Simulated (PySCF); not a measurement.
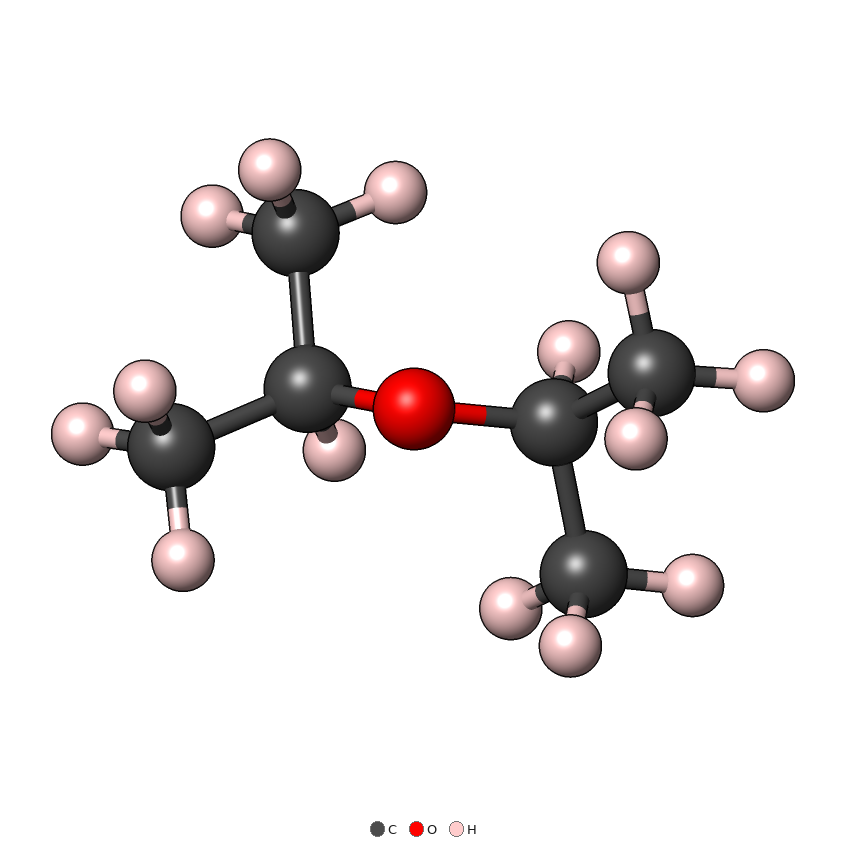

The picture comes from a calculation with PySCF.

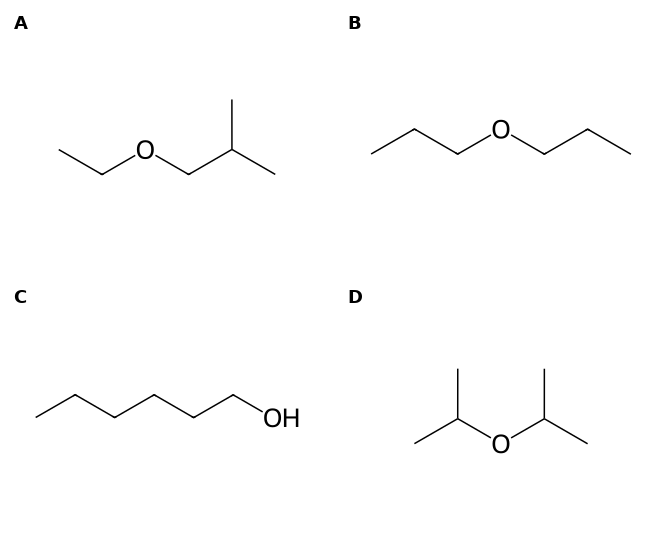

Question: Which structural formula matches the 3D model?

Answer: D, `CC(C)OC(C)C`.

Run times: 4 timed runs behind this (inputs of 21 atoms) took 37 to 88 s of wall time each, on one thread (processor not recorded).
